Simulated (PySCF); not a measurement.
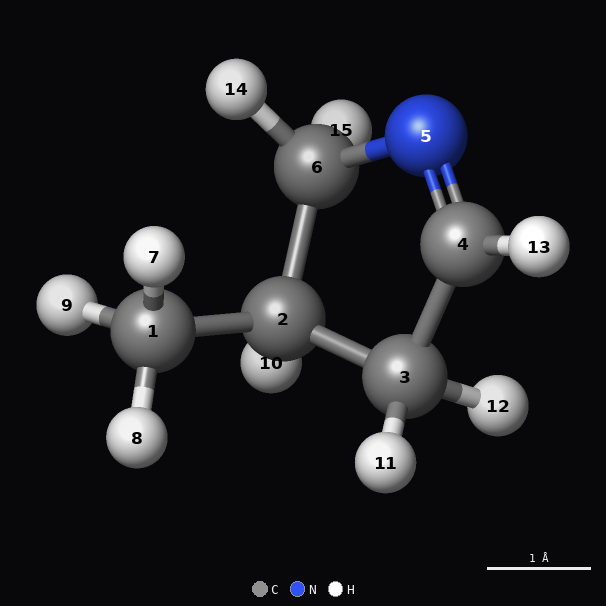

The view is orthographic, and the bar gives the scale. Geometry: a frame of a GFN2-xTB molecular-dynamics simulation, not a minimum.

Write Cartesian coordinates in Å in the frame of the picture: x to the right, y up, z towards the viewer, origin at the mean of the atomic positions.

```xyz
15
C5H9N
C   -1.55  -0.45   0.29
C   -0.28  -0.33  -0.52
C    0.91  -0.90   0.19
C    1.48   0.39   0.80
N    1.12   1.45   0.21
C    0.05   1.15  -0.72
H   -1.54   0.27   1.11
H   -1.71  -1.50   0.60
H   -2.39  -0.20  -0.40
H   -0.40  -0.76  -1.50
H    0.72  -1.74   0.88
H    1.82  -1.18  -0.43
H    2.22   0.37   1.64
H   -0.74   1.91  -0.41
H    0.29   1.51  -1.72
```

Cost: the PBE0/pcSseg-1 NMR shielding run behind this (15 atoms in its input) needed 32 s of wall time on one thread (processor not recorded).
